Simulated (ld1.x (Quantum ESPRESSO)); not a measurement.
# Pseudopotential generation: Es (part 2 of 2)

The same run, continued: einsteinium (Es, Z = 99), core [Rn], reference valence 5f11 6d0 7s2 7p0, valence charge 13. Method: TM potential, LDA (PZ), scalar-relativistic, made with ld1.x (Quantum ESPRESSO) 7.5.

Output of the test run (extracts), continued:
```
     ---------------------- Testing the pseudopotential ----------------------

     Es
     scalar relativistic calculation

     atomic number is 99.00   valence charge is 13.00
     dft =PZ   lsd =0 sic =0 latt =0  beta=0.20 tr2=1.0E-14
     mesh =1297 r(mesh) =  99.97100 xmin = -7.00 dx = 0.01250

     n l     nl             e AE (Ry)        e PS (Ry)    De AE-PS (Ry)
     4 3     5F   1( 9.00)       -3.71194       -4.04028        0.32834  !
     3 2     6D   1( 0.00)       -2.59805       -2.73034        0.13230  !
     1 0     7S   1( 0.00)       -2.49499       -2.49499        0.00000
     2 1     7P   1( 0.00)       -1.82898       -1.82898        0.00000

     eps = 7.1E-17  iter =  7

     Etot =  -67622.773182 Ry,  -33811.386591 Ha, -920054.700043 eV
     Etotps =  -221.251226 Ry,    -110.625613 Ha,   -3010.276278 eV
     dEtot_ae =       6.507064 Ry
     dEtot_ps =       6.815264 Ry,   Delta E=      -0.308200 Ry

     Ekin =     177.055231 Ry,      88.527615 Ha,    2408.959136 eV
     Encl =    -189.080804 Ry,     -94.540402 Ha,   -2572.575401 eV
     Ehrt =      70.017548 Ry,      35.008774 Ha,     952.637267 eV
     Ecxc =    -140.866854 Ry,     -70.433427 Ha,   -1916.591190 eV
     (Ecc =    -116.013420 Ry,     -58.006710 Ha,   -1578.442994 eV)
     Epseu=    -138.376345 Ry,     -69.188173 Ha,   -1882.706091 eV

     ---------------------- End of pseudopotential test ----------------------

     ---------------------- Testing the pseudopotential ----------------------

     Es
     scalar relativistic calculation

     atomic number is 99.00   valence charge is 13.00
     dft =PZ   lsd =1 sic =0 latt =0  beta=0.20 tr2=1.0E-14
     mesh =1297 r(mesh) =  99.97100 xmin = -7.00 dx = 0.01250

     n l     nl             e AE (Ry)        e PS (Ry)    De AE-PS (Ry)
     4 3     5F   1( 7.00)       -0.39528       -0.39173       -0.00355
     3 2     6D   1( 0.00)       -0.06651       -0.06682        0.00031
     1 0     7S   1( 1.00)       -0.31473       -0.31413       -0.00060
     2 1     7P   1( 0.00)       -0.06790       -0.06740       -0.00051
     4 3     5F   2( 4.00)       -0.28363       -0.27924       -0.00439
     3 2     6D   2( 0.00)       -0.05199       -0.05049       -0.00150
     1 0     7S   2( 1.00)       -0.30543       -0.30504       -0.00038
     2 1     7P   2( 0.00)       -0.06565       -0.06624        0.00059

     eps = 8.5E-15  iter = 12

     Etot =  -67629.363985 Ry,  -33814.681993 Ha, -920144.372489 eV
     Etotps =  -228.150908 Ry,    -114.075454 Ha,   -3104.151237 eV
     dEtot_ae =      -0.083740 Ry
     dEtot_ps =      -0.084418 Ry,   Delta E=       0.000679 Ry

     Ekin =     194.883210 Ry,      97.441605 Ha,    2651.521146 eV
     Encl =    -237.391051 Ry,    -118.695525 Ha,   -3229.869784 eV
     Ehrt =     109.365497 Ry,      54.682748 Ha,    1487.993384 eV
     Ecxc =    -145.349388 Ry,     -72.674694 Ha,   -1977.579163 eV
     (Ecc =    -116.013420 Ry,     -58.006710 Ha,   -1578.442994 eV)
     Epseu=    -149.659176 Ry,     -74.829588 Ha,   -2036.216820 eV

     ---------------------- End of pseudopotential test ----------------------

     ---------------------- Testing the pseudopotential ----------------------

     Es
     scalar relativistic calculation

     atomic number is 99.00   valence charge is 13.00
     dft =PZ   lsd =1 sic =0 latt =0  beta=0.20 tr2=1.0E-14
     mesh =1297 r(mesh) =  99.97100 xmin = -7.00 dx = 0.01250

     n l     nl             e AE (Ry)        e PS (Ry)    De AE-PS (Ry)
     4 3     5F   1( 7.00)       -0.89397       -0.90157        0.00760  !
     3 2     6D   1( 0.00)       -0.51177       -0.51803        0.00626  !
     1 0     7S   1( 1.00)       -0.74290       -0.74524        0.00234
     2 1     7P   1( 0.00)       -0.40261       -0.41689        0.01428  !
     4 3     5F   2( 4.00)       -0.77787       -0.78467        0.00680  !
     3 2     6D   2( 0.00)       -0.45007       -0.45354        0.00347
     1 0     7S   2( 0.00)       -0.67898       -0.68302        0.00405
     2 1     7P   2( 0.00)       -0.35517       -0.36306        0.00789  !

     eps = 9.2E-16  iter = 11

     Etot =  -67628.872536 Ry,  -33814.436268 Ha, -920137.685973 eV
     Etotps =  -227.657287 Ry,    -113.828643 Ha,   -3097.435179 eV
     dEtot_ae =       0.407710 Ry
     dEtot_ps =       0.409203 Ry,   Delta E=      -0.001493 Ry

     Ekin =     195.503492 Ry,      97.751746 Ha,    2659.960517 eV
     Encl =    -230.716398 Ry,    -115.358199 Ha,   -3139.056505 eV
     Ehrt =     103.085556 Ry,      51.542778 Ha,    1402.550443 eV
     Ecxc =    -145.028569 Ry,     -72.514284 Ha,   -1973.214200 eV
     (Ecc =    -116.013420 Ry,     -58.006710 Ha,   -1578.442994 eV)
     Epseu=    -150.501368 Ry,     -75.250684 Ha,   -2047.675433 eV

     ---------------------- End of pseudopotential test ----------------------
```

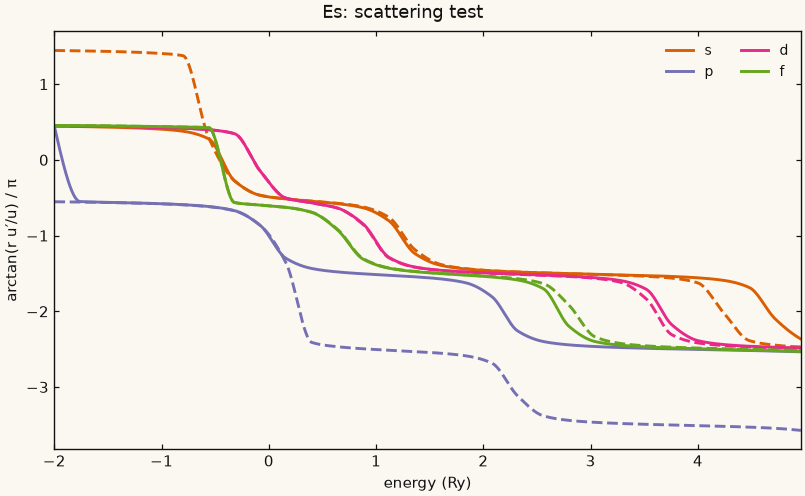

Figure 2. Unwrapped phase arctan(r u′/u) in units of π against energy, all-electron (solid) and pseudo (dashed); the pseudo phase is matched to the all-electron one at the reference energy. Here u = r R(r). A near-vertical step is a level narrower than the spacing of the points behind the curves.

- Range over which the phases agree within 0.05 rad: s: between about -0.6 and 0.9 Ry; p: between about -1.8 and 0.1 Ry; d: up to about 3.2 Ry; f: up to about 2.3 Ry.
- Ghost states: Going away from the reference energies, the phases part by more than π/2 in: s at about 4.3 Ry (above its reference energy, pseudo phase lower); s at about -0.7 Ry (below its reference energy, pseudo phase higher, at the flagged ghost); p at about 0.3 Ry (above its reference energy, pseudo phase lower); p at about -1.9 Ry (below its reference energy, pseudo phase lower, at the 6p core level, which only the all-electron atom has). Such a step is either a state that only one of the two atoms has or an ordinary level shifted in energy. The separate test gives: ghost state below the valence levels: s at -8.5 eV.
- First channel to depart above its reference energy: the p channel: its phase error passes 0.05 rad 0.1 Ry above its reference energy, against 1.3 Ry for s.

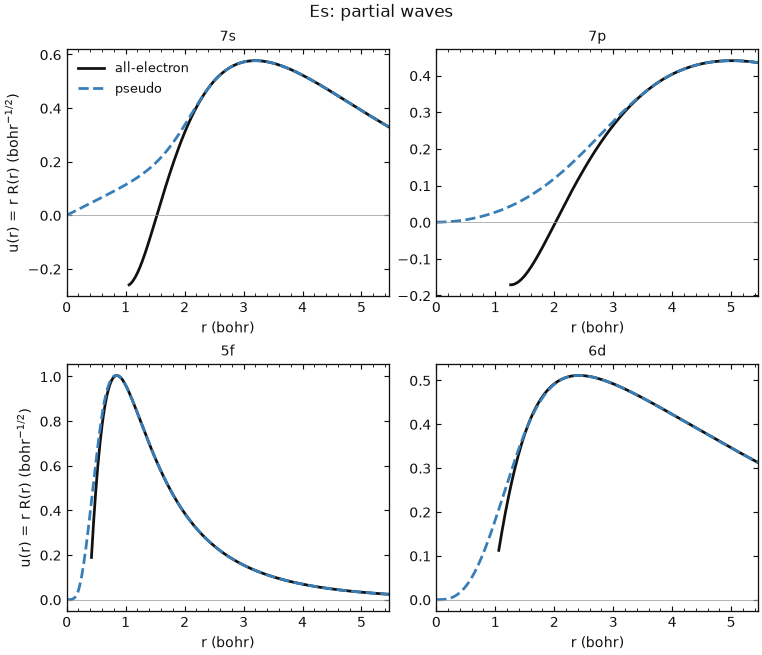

Figure 3. Pseudo-waves (dashed) against the all-electron radial functions (solid). The innermost oscillations of some all-electron curves aren't drawn. Reference configuration 5f11 6d0 7s2 7p0.

- Matching radii: 7s at 2.60 bohr; 7p at 4.20 bohr; 5f at 0.95 bohr; 6d at 2.60 bohr. The curves merge smoothly, so the plot gives these only roughly.
- Nodes of the pseudo-waves: 7s has no node; 7p has no node; 5f has no node; 6d has no node. The potential isn't sound: its ghost test gives ghost state below the valence levels: s at -8.5 eV.

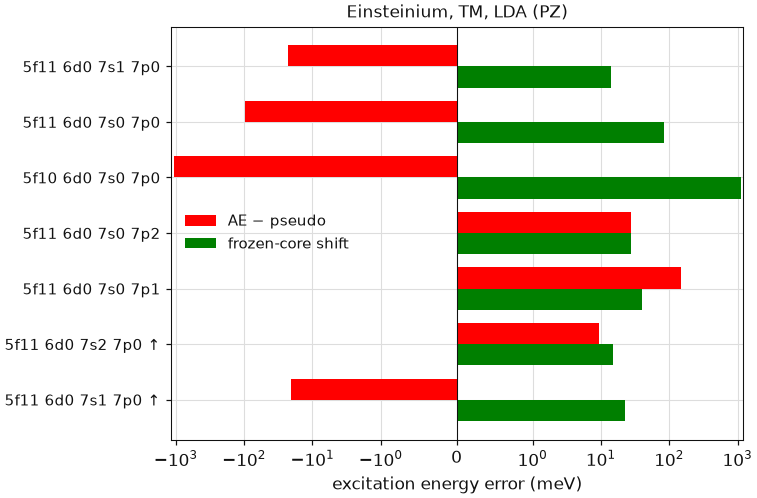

Figure 4. Errors, all-electron minus pseudo, of the energies of valence configurations relative to the unpolarised reference 5f11 6d0 7s2 7p0. An arrow marks spin-polarised runs filled by Hund’s rule. The frozen-core shift is the all-electron excitation energy with the core held at its reference shape less the relaxed one. Not all tests gave a result: 2 of 9 tests not solved.

- Worst configuration: 5f10 6d0 7s0 7p0 (charge +3): the error is -1055 meV on an all-electron energy of +46.29 eV relative to the reference, or 2.3 %.
- Frozen-core shift where the error is largest: +1114 meV, beside an error of -1055 meV. Freezing the core raises the excitation energy, so by itself it would give an error of -1114 meV; the rest, +59 meV, comes from the pseudisation.
- Errors in meV: 5f11 6d0 7s1 7p0: -23; 5f11 6d0 7s0 7p0: -98; 5f10 6d0 7s0 7p0: -1055; 5f11 6d0 7s0 7p2: +28; 5f11 6d0 7s0 7p1: +150; 5f11 6d0 7s2 7p0 ↑: +9.2; 5f11 6d0 7s1 7p0 ↑: -20.

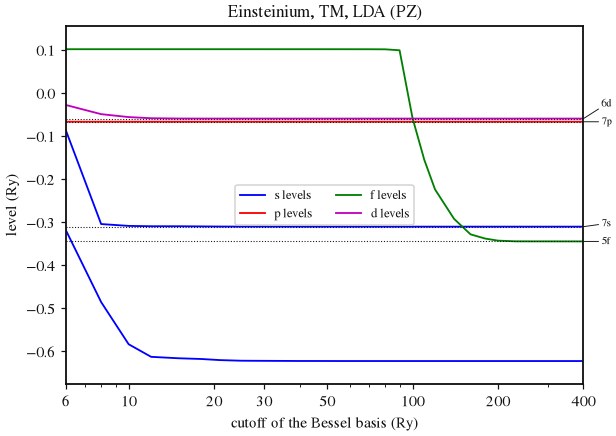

Figure 5. The pseudo-atom Hamiltonian at the reference potential is diagonalised in spherical Bessel functions (20 bohr box) up to the cutoff. Curves: the lowest levels of each channel that holds a bound state. Dotted lines: the all-electron valence levels.

- Ghost states: ghost state below the valence levels: s at -8.5 eV. A ghost is a state of the pseudo-atom that lies below a valence level of its channel, or is bound in a channel without one, and matches no all-electron valence level; bound levels above the valence ones can be real empty states. In Ry: s -0.62.
- All-electron valence levels: 7s: -0.31 Ry; 7p: -0.07 Ry; 5f: -0.34 Ry; 6d: -0.06 Ry.
- Onset of the ghost: the lowest s curve lies clearly below the lowest valence level of its channel from about 8 Ry on and ends at -0.62 Ry.

Input file:
```
 &input
   title='Es', zed=99., rel=1, dft='PZ', iswitch=3,
   config='[Rn] 5f11 6d0 7s2 7p0',
   nld=4, rlderiv=4.55, eminld=-2.0, emaxld=5.0, deld=0.02
 /
 &inputp
   pseudotype=2, tm=.true., lloc=2,
   nlcc=.true., new_core_ps=.true.,
   file_pseudopw='Es.UPF', file_wfcaegen='ae.wfc', file_wfcncgen='nc.wfc', file_beta='beta', file_chi='chi'
 /
4
7S  1  0   2.00   0.00  2.60  2.60  0.0
7P  2  1   0.00   0.00  4.20  4.20  0.0
5F  4  3  11.00   0.00  0.95  0.95  0.0
6D  3  2   0.00   0.00  2.60  2.60  0.0
 &test
   configts(1)='5f11 6d0 7s2 7p0'
 /
```

Input of the test run:
```
 &input
   title='Es', zed=99., rel=1, dft='PZ', iswitch=2,
   config='[Rn] 5f11 6d0 7s2 7p0'
 /
 &test
   file_pseudo='Es.UPF', nconf=10,
   configts(1)='5f11 6d0 7s2 7p0',
   configts(2)='5f11 6d0 7s1 7p0',
   configts(3)='5f11 6d0 7s0 7p0',
   configts(4)='5f10 6d0 7s0 7p0',
   configts(5)='5f10 6d1 7s1 7p0',
   configts(6)='5f11 6d0 7s0 7p2',
   configts(7)='5f11 6d0 7s0 7p1',
   configts(8)='5f9 6d0 7s0 7p0',
   configts(9)='5f11 6d0 7s2 7p0', lsdts(9)=1,
   configts(10)='5f11 6d0 7s1 7p0', lsdts(10)=1
 /
```

Command:
```bash
ld1.x < Es.in > Es.out
```

Results in brief:

- outcome: generated, with a ghost state
- cutoffs needed: 230 Ry and 260 Ry (the cutoffs, on a coarse ladder, from which the occupation-weighted sum of valence levels, in a spherical-Bessel basis at the reference potential, stays within 10 and 1 mRy of its value at 400 Ry); ghost states and empty shells don't enter this sum
- ghost test: ghost state below the valence levels: s at -8.5 eV (spherical-Bessel basis up to 400 Ry, 20 bohr box)
- configuration tests: 2 of 9 tests not solved
- largest excitation error among the tests solved: -1055 meV (all-electron minus pseudo) for 5f10 6d0 7s0 7p0
- clearest signs, in the scattering phases, of states that the all-electron atom lacks: p near 0.2 Ry
- range over which the phases arctan(r u′/u) at the test radius agree within 0.05 rad (a looser test near the poles than one of phase shifts): s: between about -0.6 and 0.9 Ry; p: between about -1.8 and 0.1 Ry; d: up to about 3.2 Ry; f: up to about 2.3 Ry
- hardware: 1 CPU thread, shared host
- wall time: 4.4 s

Remarks:

The potential has a bound ghost state, so it can't be used as it stands. An excitation error of 1055 meV in its own tests makes this a poorly transferable potential.
